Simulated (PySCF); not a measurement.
## Atomic calculation for Ca³⁺

System: Ca³⁺, configuration 1s2 2s2 2p6 3s2 3p5, multiplicity 2.
Method: unrestricted PBE0, even-tempered 19s13p5d5f, non-relativistic, point nucleus (PySCF).

Output (extracts):
```
damping factor = 0
level_shift factor = 0
DIIS = <class 'pyscf.scf.diis.CDIIS'>
diis_start_cycle = 1
diis_space = 10
diis_damp = 0
SCF conv_tol = 1e-09
SCF conv_tol_grad = None
number electrons alpha = 9  beta = 8
XC functionals = PBE0
    C. Adamo and V. Barone.,  J. Chem. Phys. 110, 6158 (1999)
    M. Ernzerhof and G. E. Scuseria.,  J. Chem. Phys. 110, 5029 (1999)
cycle= 1 E= -674.861703962994  delta_E= -0.0091  |g|= 0.0202  |ddm|= 0.105
cycle= 2 E= -674.861796878968  delta_E= -9.29e-05  |g|= 0.00377  |ddm|= 0.0103
cycle= 3 E= -674.861800350396  delta_E= -3.47e-06  |g|= 0.0014  |ddm|= 0.00217
cycle= 4 E= -674.861800593609  delta_E= -2.43e-07  |g|= 0.000153  |ddm|= 0.000513
cycle= 5 E= -674.861800597592  delta_E= -3.98e-09  |g|= 9.24e-06  |ddm|= 6.08e-05
cycle= 6 E= -674.861800597609  delta_E= -1.71e-11  |g|= 5.62e-07  |ddm|= 5.55e-06
converged SCF energy = -674.861800597609  <S^2> = 0.75212344  2S+1 = 2.0021223
```

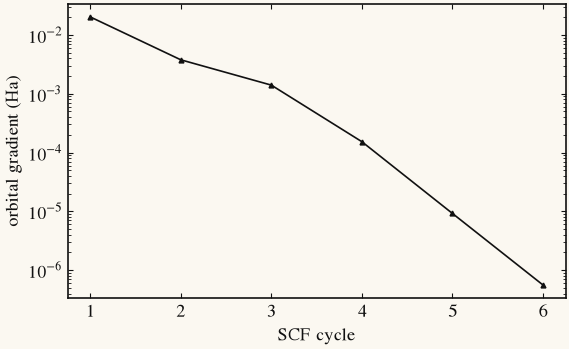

Convergence: orbital gradient against the SCF cycle. The residual falls at every step. It goes from 0.020 to 5.6×10⁻⁷ in 6 steps.

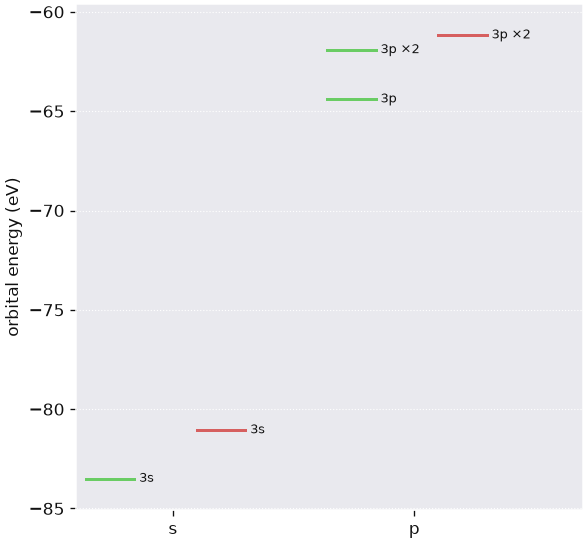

Orbital energies of the mean field, from the top down to −83.5 eV, by angular momentum, α spin at the left of each column and β at the right; ×n counts the orbitals under one label. The highest filled orbital is 3p β at −61.2 eV, the lowest empty one p β at −56.3 eV.

Input file:
```python
from pyscf import gto, scf, dft, mp, cc
mol = gto.M(atom="Ca 0 0 0", charge=3, spin=1, symmetry="D2h",
            basis=gto.etbs([(0, 19, 0.054, 2.5), (1, 13, 0.071, 2.5), (2, 5, 1.5, 2.7), (3, 5, 2.3, 2.7)]))
mf = dft.UKS(mol, xc="PBE0")
mf.irrep_nelec = {'Ag': (3, 3), 'B1u': (2, 2), 'B2u': (2, 2), 'B3u': (2, 1)}
mf.kernel()
```

The script is an equivalent of what the driver set up; the driver started from orbitals of its own, so the log can be shorter than this script's would be, and it computed the properties (radii, ⟨L²⟩, response) afterwards. It held the occupations shell by shell, which the script's counts by irreducible representation don't always enforce.

Key numbers:

- outcome: converged
- total energy: −674.861801 hartree
- kinetic energy: 674.250663 hartree
- ⟨S²⟩: 0.752
- ⟨L²⟩: 2.01
- SCF iterations: 6
- hardware: 1 CPU thread, shared host
- CPU time: 1.8 s (integrals apart)
